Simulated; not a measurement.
## Mo2C monolayer: optical mode 4 A2u against strain, fitted and tested on a withheld row

System: Mo2C monolayer, 1 C and 2 Mo in the cell. From the study “Mo2C monolayer: modes against biaxial strain in the plane of the sheet”.

Method: DFT PBEsol, scalar-relativistic, plane waves, PAW; PAW set soft_1. Settings shared by all rows: cutoff 420 eV, 18×18×1 k-mesh. These are harmonic frequencies at zero temperature: anharmonic shifts, linewidths and thermal expansion are left out. The starting cell was built on a prototype and not taken from a measurement. The PAW files were made for PBE; the program adapts parts of them to the functional of the run, but their partial waves stay those of PBE, an approximation that was not tested in this session. Only the zone centre was solved, so an instability at another wavevector cannot show here.

Optical modes are counted from below at rest and tracked from member to member by their patterns, and modes that stay within 0.3 cm⁻¹ of each other stand once; labels, where given, are those at rest; the cell is clamped and the atoms are relaxed; all runs use 18×18×1 k points and Methfessel-Paxton smearing of 0.2 eV.

The table, with one value held back:

| strain (%) | optical mode 4 A2u (cm⁻¹) |
| --- | --- |
| -3 | 704.6 |
| -2 | ? |
| -1 | 680.6 |
| 0 | 669.7 |
| 1 | 655.6 |
| 2 | 639.9 |
| 3 | 622.5 |
| 4 | 603.7 |
| 5 | 582.4 |

**Question.** What optical mode 4 A2u should the row at strain = -2 % hold? Fit a suitable law to the other rows.

**Law.** A mode that keeps its pattern shifts smoothly with strain, linearly at first; a cubic holds the slope and its change. In symbols, ω = c0 + c1 x + c2 x² + c3 x³, x in %, with optical mode 4 A2u in cm⁻¹.

**Fit.** Least squares on 8 rows gives c0 = 668.965, c1 = -13.129, c2 = -0.58929 and c3 = -0.050758.

| strain (%) | computed | fit | computed − fit |
| --- | --- | --- | --- |
| -3 | 704.6 | 704.42 | 0.18 |
| -1 | 680.6 | 681.56 | -0.96 |
| 0 | 669.7 | 668.97 | 0.74 |
| 1 | 655.6 | 655.20 | 0.40 |
| 2 | 639.9 | 639.94 | -0.04 |
| 3 | 622.5 | 622.90 | -0.40 |
| 4 | 603.7 | 603.77 | -0.07 |
| 5 | 582.4 | 582.24 | 0.16 |

At zero strain the mode shifts by -13.1 cm⁻¹, or -1.96 %, for each percent of strain.

**Prediction.** At strain = -2 % the law predicts 693.27 cm⁻¹. The computed value is 691.9 cm⁻¹, 1.37 below the prediction (0.2 % of it). The row lies between fitted rows, so this is an interpolation. The miss is 2.9 times the rms residual of the fit, 0.48.

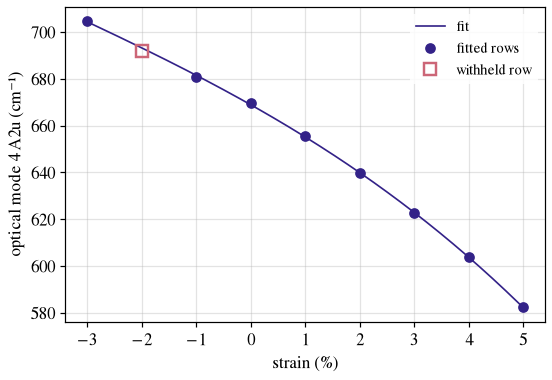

The rows, the fitted law and the withheld row.

Measured cost of this study's runs, whether or not they are used above (PBEsol, Mo2C, 3 atoms, k-mesh 18×18×1, cutoff 420 eV), all on 4 threads of Arm Neoverse V2, shared host:

| run | runs | wall time |
| --- | --- | --- |
| cell relaxation | 2 | 14 to 15 s each |
| DFPT phonons | 9 | 71 to 94 s each |
| relaxation of atoms | 8 | 8.8 to 14 s each |

[Hosts, paths, dates, database ids (printed as entryN), source tags and the programs' standing remarks are cut or masked in the printed files.]
